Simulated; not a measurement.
# Single-point calculation of CsH

The run: single-point calculation of CsH (Pm-3m, 2 atoms in the cell). Method and program: DFT PBE, scalar-relativistic, plane waves, PAW, no spin polarisation.

It belongs to a series of runs on one base structure; here: volume × 0.940 of the coarse rest volume. Figures and captions count atoms from 1; the log counts them from 0 in places.

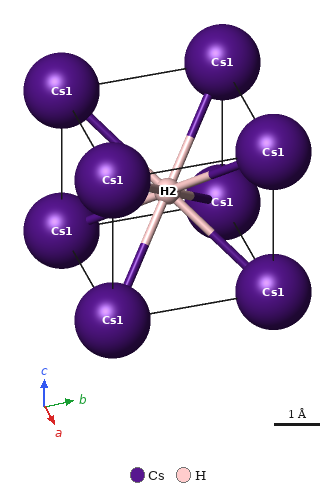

Figure 1. The structure as given in the input (ball-and-stick view of the cell of the calculation, seen at an oblique angle; atoms are numbered from 1 in the order of the input). Near neighbours in the crystal (not all of them lie inside the picture): Cs has 8 H at 3.28 Å; H has 8 Cs at 3.28 Å.

Input:
```yaml
crystal:
  lattice:
    - [3.7824, 0.0, 0.0]
    - [0.0, 3.7824, 0.0]
    - [0.0, 0.0, 3.7824]
  atoms:
    - { symbol: Cs, position: [0.0, 0.0, 0.0] }
    - { symbol: H, position: [0.5, 0.5, 0.5] }
basis:
  ecutwfc: 420
kpoints:
  mp_grid: { grid: [6, 6, 6] }
hamiltonian:
  xc: pbe
scf:
  occupations: { method: gaussian, width: 0.02 }
output:
  forces: true
  stress: true
  eigenvalues: true
```

Launched with:
```bash
dft run input.yaml --threads 1 --pin off --max-ram 1228MiB --backend cpu --events-out ev --progress --plain --runs-dir out
```

The program's output:
```
Engine: dft, aarch64-unknown-linux-gnu
Pseudopotentials: kind: paw
Pseudopotential: Cs, paw, valence charge 9, recommended cutoff 420 eV (normal), Cs.paw
Pseudopotential: H, paw, valence charge 1, recommended cutoff 420 eV (normal), H.paw
Functional definition: PBE
  parameter kappa = 0.804
  parameter beta = 0.06672455060314922
  exchange = pbe_x(kappa = kappa, mu = beta*pi^2/3)
  correlation = pbe_c(beta = beta)
Crystal: 2 atoms, lattice volume = 54.113 Å³
Basis set: ecut = 420 eV, 1021 PW (Γ), exchange–correlation on 54×54×54 points (8 copies of the dense FFT grid, shifted against one another)
Bands: 9, of which v1, the nominal top of the filled ones, is band 5 counted from 1 (4 counted from 0)
Symmetry: 48 space group operations
Space group: Pm-3m (ITA 221), of the structure as read, at distance tolerance 3.8e-5 Å
k-points: 20 of 216
Non-local potential: Cs, projectors of the file, l = 0: 3, l = 1: 2, l = 2: 2, l = 3: 2
Non-local potential: H, projectors of the file, l = 0: 2, l = 1: 1
PAW form: soft (Blöchl's): semilocal exchange-correlation on the pseudo side does not see the compensation charge
PAW one-centre angular grid: Cs, 194 points (default); XC on 64 Gauss nodes
PAW one-centre angular grid: H, 110 points (default); XC on 64 Gauss nodes
Initial density: superposition of atomic densities (neutral atoms: chi_scale 0, normalization atom), corrected by the library's trained network
Initial wavefunctions: pseudopotential atomic-orbital guess
Functional: x = pbe(κ = 0.804, μ = 0.2195149727645171), c = pbe(β = 0.06672455060314922)
SCF iter   1: F=—  HF=-5686.847941 eV  |F-HF|=—  |Δ(HF+E_count)|=         —  Δρ=1.11e-3  dr2=1.49e-3  ethr=1.77e-3  ⟨swp⟩=6.9  Hψ=1577  notcnv=0
preconditioner: auto → none  [insulator: Δε(μ)=2.698 eV  Ē_g=11.879 eV  σ=0.020 eV  W_gap=1.00  n_scr=6 (ndim 8)  ℏωp=14.3 eV  f_vac=0.000  D(μ)=0.00/eV (n_scr^D=0)  ε∞_Penn≈2.4]
SCF iter   2: F=—  HF=-5686.848195 eV  |F-HF|=—  |Δ(HF+E_count)|=   2.55e-4  Δρ=5.82e-4  dr2=1.74e-4  ethr=1.49e-5  ⟨swp⟩=2.5  Hψ=492  notcnv=0
SCF iter   3: F=—  HF=-5686.848248 eV  |F-HF|=—  |Δ(HF+E_count)|=   5.22e-5  Δρ=2.78e-4  dr2=3.71e-5  ethr=1.74e-6  ⟨swp⟩=1.9  Hψ=244  notcnv=0
SCF iter   4: F=—  HF=-5686.848309 eV  |F-HF|=—  |Δ(HF+E_count)|=   6.11e-5  Δρ=1.99e-5  dr2=3.45e-7  ethr=3.71e-7  ⟨swp⟩=2.9  Hψ=280  notcnv=0
iter 5 did not close the SCF: its close was put off for the readings that it lacked (scf_convergence_deferred on its scf_iter line)
SCF iter   5: F=-5686.848309 eV  HF=-5686.848309 eV  |F-HF|=1.20e-8  |Δ(HF+E_count)|=   1.81e-7  Δρ=7.58e-6  dr2=3.91e-8  ethr=3.45e-9  ⟨swp⟩=2.2  Hψ=265  notcnv=0
SCF iter   6: F=-5686.848309 eV  HF=-5686.848309 eV  |F-HF|=5.78e-10  |Δ(HF+E_count)|=   4.72e-9  Δρ=1.00e-6  dr2=4.11e-10  ethr=3.91e-10  ⟨swp⟩=2.0  Hψ=648  notcnv=0
SCF 1 converged in 6 iterations: F = -5686.848309 eV  dr2 = 4.11e-10
  greatest PAW one-centre occupation: 0.926 electrons in one spin orbital (limit 2), on the Cs atom at site 0 (counted from 0), in its partial waves of l = 0
```

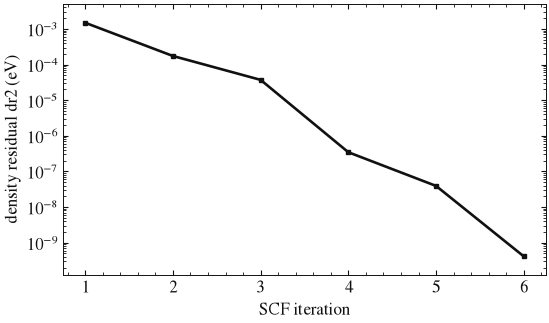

Figure 2. Convergence of the self-consistent field: density residual dr2 against the SCF iteration. The residual falls at every step.

```
SCF converged after 6 iterations
Free energy (F): -5686.848309 eV
Harris-Foulkes:  -5686.848309 eV  (|F-HF|=5.78e-10)
Internal energy: -5686.848309 eV  (E = F + TS)
E sigma→0 (E₀):  -5686.848309 eV
Fermi energy:    5.956861 eV
--- Per-component energies (eV) ---
  E_band       = -49.150698
  E_kinetic    = 155.758454
  E_local      = -229.221254  (includes V_loc(G=0)·N_el)
  E_nonlocal   = 31.386357
  E_hartree    = 76.373006
  E_xc         = -183.689114
  E_vxc        = -138.608453  (∫ρ·V_xc dr)
  E_paw        = -5067.111088  (= ΣΔE_a)
  E_vpaw       = -21.210610  (= ΣTr[D̂ρ^β])
  E_aug_tail   = -0.001095  (compensation charges beyond the density's cutoff)
  E_ewald      = -470.343574
  E_smearing   = -0.000000  (= −TS)
  E_closure    = 0.000000  (closes the sum)
  Σ components = -5686.848309   (vs F -5686.848309, Δ=0.00e0)
--- Forces (eV/Å), atoms counted from 1 ---
  atom   1  Cs    -0.00000000    -0.00000000    -0.00000000
  atom   2  H      0.00000000    -0.00000000    -0.00000000
  max |Σ_I F_I| component: 2.13e-30 eV/Å
--- Stress (GPa, compression-positive) ---
        0.760965      -0.000000       0.000000
        0.000000       0.760965      -0.000000
        0.000000      -0.000000       0.760965
  P = ⅓ Tr σ = 0.7610 GPa (7.610 kbar)
--- Band table (eV; the first three rows and the last of 20) ---
  k-point 0: bands = ["-17.1817", "-3.2098", "-3.2098", "-3.2098", "2.6240", "7.9763", "7.9763", "11.9956", "14.2343"]
  k-point 1: bands = ["-17.1401", "-3.6857", "-3.1692", "-3.1692", "3.0375", "8.1401", "8.4597", "11.3647", "12.5861"]
  k-point 2: bands = ["-17.0545", "-4.4774", "-3.0859", "-3.0859", "3.8620", "8.0251", "8.5321", "11.2576", "11.2576"]
  k-point 19: bands = ["-16.6919", "-4.2429", "-4.2429", "-4.2429", "4.5872", "7.3333", "7.3333", "7.3333", "15.9711"]
```

Summary:

| quantity | value |
| --- | --- |
| outcome | converged |
| space group (tolerance 0.01 Å) | Pm-3m (221) |
| electrons treated | 10 |
| free energy | −5686.8483 eV |
| Fermi energy | 5.957 eV |
| gap on the k-point mesh | 2.74 eV |
| pressure | 0.76 GPa |
| largest force (length of the vector) | under 0.001 eV/Å |
| hardware | 1 thread of Arm Neoverse N1, 54 GiB of memory available, shared host |
| wall time | 1.8 s |
| peak memory | 0.34 GiB |
